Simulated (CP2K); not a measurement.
# C2H4OSe (SMILES OC1C[Se]1): GFN2-xTB

Aim: the energy difference between two shapes of C2H4OSe at GFN2-xTB, from 2 runs. 

The calculation is run with CP2K 2026.2.

1 further run of the same task is left out (set aside as unsound or not needed).

**1. The structure to begin with**

The species is C2H4OSe (8 atoms), meant as a singlet with charge 0. SMILES: `OC1C[Se]1`. The shape comes from GFN2-xTB, which is rough for such elements, and wasn't checked as a minimum. This is one conformer, not always the lowest.

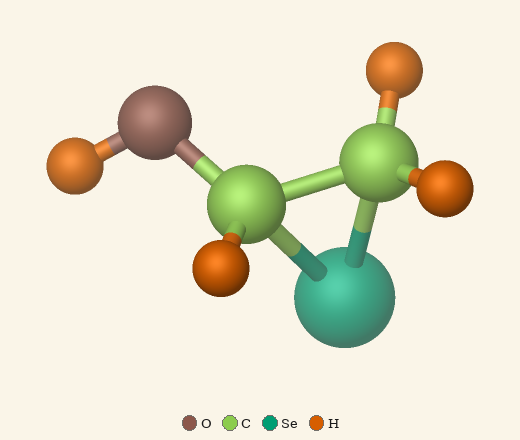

Viewed from a chosen angle; oxygen brown, carbon green, selenium teal, hydrogen orange.

**2. Energy and forces at GFN2-xTB**

The input, qs.inp:

```
&FORCE_EVAL
  METHOD QUICKSTEP
  &DFT
    CHARGE 0
    MULTIPLICITY 1
    # Quickstep
    &QS
      METHOD XTB
      EPS_DEFAULT 1.0E-10
      &XTB
        GFN_TYPE TBLITE
        &TBLITE
          METHOD GFN2
        &END TBLITE
        CHECK_ATOMIC_CHARGES F
      &END XTB
    &END QS
    &POISSON
      PERIODIC NONE
      POISSON_SOLVER ANALYTIC
    &END POISSON
    # self-consistent field
    &SCF
      SCF_GUESS ATOMIC
      EPS_SCF 1.0E-06
      MAX_SCF 150
      ADDED_MOS 2
      &DIAGONALIZATION
        ALGORITHM STANDARD
      &END DIAGONALIZATION
      &MIXING
        METHOD DIRECT_P_MIXING
        ALPHA 0.4
      &END MIXING
      &SMEAR ON
        METHOD FERMI_DIRAC
        ELECTRONIC_TEMPERATURE [K] 300
      &END SMEAR
    &END SCF
    # extra output
    &PRINT
      &MOMENTS
        PERIODIC F
        REFERENCE COM
        MAX_MOMENT 1
      &END MOMENTS
      &MO ON
        ENERGIES T
        OCCUPATION_NUMBERS T
        NDIGITS 6
        &EACH
          QS_SCF 0
        &END EACH
        ADD_LAST NUMERIC
      &END MO
      &HIRSHFELD OFF
      &END HIRSHFELD
    &END PRINT
  &END DFT
  &SUBSYS
    &CELL
      ABC [angstrom] 18.5 19.3 17.9
      PERIODIC NONE
    &END CELL
    &COORD
      O      9.151390    10.705685     8.134845
      C      8.825520     9.679265     8.957525
      C      9.696890     8.501225     8.951585
      Se     7.975900     8.058415     8.125785
      H      8.405210    11.305255     8.012085
      H      8.314220     9.945535     9.881685
      H      9.889180     7.994745     9.887915
      H     10.524100     8.519195     8.254545
    &END COORD
  &END SUBSYS
  &PRINT
    &FORCES ON
    &END FORCES
  &END PRINT
&END FORCE_EVAL

&GLOBAL
  PROJECT qs
  RUN_TYPE ENERGY_FORCE
  PRINT_LEVEL MEDIUM
&END GLOBAL
```

Launch:

```sh
$ OMP_NUM_THREADS=1 cp2k.psmp qs.inp > qs.out
```

Log:

```text
CP2K| version string:                                       CP2K version 2026.2
[...]
 GLOBAL| Method name                                                        CP2K
[...]
 GLOBAL| Run type                                                   ENERGY_FORCE
[...]
                             - Atoms:                                          8
[...]
                             - Spherical basis functions:                     25
[...]
 Number of electrons:                                                         24
[...]
  *** SCF run converged in    13 steps ***
[...]
  Fermi energy:                                                -0.27406095301710
[...]
 TB_DIPOLE| Moment [Debye]          0.53954521       1.76260389       1.22606293
 TB_DIPOLE| Derivative [a.u.]       0.00000000       0.00000000       0.00000000
[...]
 ENERGY| Total FORCE_EVAL ( QS ) energy [hartree]            -13.528759972311290
 FORCES| Atomic forces [hartree/bohr]
 FORCES|   Atom     x               y               z               |f|
 FORCES|      1 -2.64273011E-05 -5.86331043E-06  2.29906423E-05   3.55154936E-05
 FORCES|      2 -5.27636387E-05  9.34224253E-05  1.16328642E-04   1.58253291E-04
 FORCES|      3 -9.28491368E-05 -5.20266066E-05 -3.12774990E-05   1.10932466E-04
 FORCES|      4  7.53320687E-06 -2.07500306E-05  2.32472140E-05   3.20584768E-05
 FORCES|      5  2.46911125E-05  1.69843955E-05 -1.64567164E-05   3.41898266E-05
 FORCES|      6  6.30225026E-05 -4.20636913E-05 -1.37218040E-04   1.56748144E-04
 FORCES|      7  2.31921756E-05 -3.69838435E-05  6.42161760E-05   7.76492044E-05
 FORCES|      8  5.36010791E-05  4.72806615E-05 -4.18304191E-05   8.28149781E-05
 FORCES| Sum    -3.46267069E-18  5.07406617E-17  6.76609918E-17
 FORCES| Total atomic force                                       8.46440467E-17
[...]
```

Run time: 0.22 s. Hardware: 1 thread of Arm Neoverse V2, shared host.

**3. The distorted shape at the same level**

The input, calc.inp:

```
&GLOBAL
 PROJECT_NAME calc
 RUN_TYPE ENERGY_FORCE
 PRINT_LEVEL MEDIUM
&END GLOBAL
&FORCE_EVAL
 METHOD QS
 &DFT
  ! Quickstep
  &QS
   METHOD XTB
   EPS_DEFAULT 1.0E-10
   &XTB
    GFN_TYPE TBLITE
    &TBLITE
     METHOD GFN2
    &END TBLITE
    CHECK_ATOMIC_CHARGES F
   &END XTB
  &END QS
  ! no periodic images
  &POISSON
   PERIODIC NONE
   POISSON_SOLVER ANALYTIC
  &END POISSON
  &SCF
   SCF_GUESS ATOMIC
   EPS_SCF 1.0E-06
   MAX_SCF 150
   ADDED_MOS 2
   &DIAGONALIZATION
    ALGORITHM STANDARD
   &END DIAGONALIZATION
   &MIXING
    METHOD DIRECT_P_MIXING
    ALPHA 0.4
   &END MIXING
   &SMEAR ON
    METHOD FERMI_DIRAC
    ELECTRONIC_TEMPERATURE [K] 300
   &END SMEAR
  &END SCF
  ! extra output
  &PRINT
   &MOMENTS
    PERIODIC F
    REFERENCE COM
    MAX_MOMENT 1
   &END MOMENTS
   &MO ON
    ENERGIES T
    OCCUPATION_NUMBERS T
    NDIGITS 6
    &EACH
     QS_SCF 0
    &END EACH
    ADD_LAST NUMERIC
   &END MO
   &HIRSHFELD OFF
   &END HIRSHFELD
  &END PRINT
 &END DFT
 ! atoms, cell and kinds
 &SUBSYS
  &CELL
   ABC 18.6 19.3 17.9
   PERIODIC NONE
  &END CELL
  &COORD
   O      9.180417    10.716116     8.104184
   C      8.899797     9.672150     8.931882
   C      9.733543     8.529191     8.958412
   Se     8.018781     8.077851     8.115834
   H      8.448983    11.324777     8.007833
   H      8.361198     9.937797     9.892166
   H      9.919925     7.975223     9.848108
   H     10.581219     8.540257     8.240162
  &END COORD
 &END SUBSYS
 ! extra output
 &PRINT
  &FORCES ON
  &END FORCES
 &END PRINT
&END FORCE_EVAL
```

Launch:

```sh
$ OMP_NUM_THREADS=1 cp2k.psmp -i calc.inp -o calc.out
```

Log:

```text
CP2K| version string:                                       CP2K version 2026.2
[...]
 GLOBAL| Method name                                                        CP2K
[...]
 GLOBAL| Run type                                                   ENERGY_FORCE
[...]
                             - Atoms:                                          8
[...]
                             - Spherical basis functions:                     25
[...]
 Number of electrons:                                                         24
[...]
  *** SCF run converged in    13 steps ***
[...]
  Fermi energy:                                                -0.26828127559106
[...]
 TB_DIPOLE| Moment [Debye]          0.63814908       1.73523899       1.28029760
 TB_DIPOLE| Derivative [a.u.]       0.00000000       0.00000000       0.00000000
[...]
 ENERGY| Total FORCE_EVAL ( QS ) energy [hartree]            -13.524958362539913
 FORCES| Atomic forces [hartree/bohr]
 FORCES|   Atom     x               y               z               |f|
 FORCES|      1  1.06246637E-02 -8.97710539E-03  3.49877765E-03   1.43427105E-02
 FORCES|      2 -3.32436141E-02  3.55935155E-02  2.15315508E-02   5.32507643E-02
 FORCES|      3  3.11796356E-02 -1.93416294E-02 -2.60032403E-02   4.49715111E-02
 FORCES|      4 -2.01821014E-03 -3.54247109E-03 -2.69458226E-03   4.88702846E-03
 FORCES|      5 -6.63113268E-03  2.03406135E-03  1.04445122E-03   7.01428575E-03
 FORCES|      6  9.19654382E-03 -1.91030353E-03 -1.77460760E-02   2.00785680E-02
 FORCES|      7  1.65222421E-03 -2.15965780E-03  1.12147410E-02   1.15396873E-02
 FORCES|      8 -1.07601104E-02 -1.69640954E-03  9.15437787E-03   1.42288586E-02
 FORCES| Sum    -6.76542156E-17 -9.62771529E-17 -2.42861287E-17
 FORCES| Total atomic force                                       1.20150735E-16
[...]
```

Run time: 0.2 s. Hardware: 1 thread of Arm Neoverse V2, shared host.

**4. Summary of results**

At GFN2-xTB:

| quantity | value |
| --- | --- |
| first shape: total energy | -13.52876 Eh |
| first shape: dipole moment (from atomic charges alone) | 2.21 D |
| first shape: HOMO energy | -9.96 eV |
| first shape: LUMO energy | -6.56 eV |
| first shape: HOMO–LUMO gap | 3.40 eV |
| first shape: largest force on an atom | 0.008 eV/Å |
| distorted shape: total energy | -13.52496 Eh |
| distorted shape: dipole moment (from atomic charges alone) | 2.25 D |
| distorted shape: HOMO energy | -9.96 eV |
| distorted shape: LUMO energy | -6.40 eV |
| distorted shape: HOMO–LUMO gap | 3.56 eV |
| distorted shape: largest force on an atom | 2.738 eV/Å |
| energy change with the atoms displaced | 0.103 eV |

**Reading.** With the atoms displaced the energy rises by 0.10 eV (2.4 kcal/mol). The dipole (first shape) comes from point charges on the atoms alone, without atomic dipoles, so it is partial. The dipole (distorted shape) comes from point charges on the atoms alone, without atomic dipoles, so it is partial.
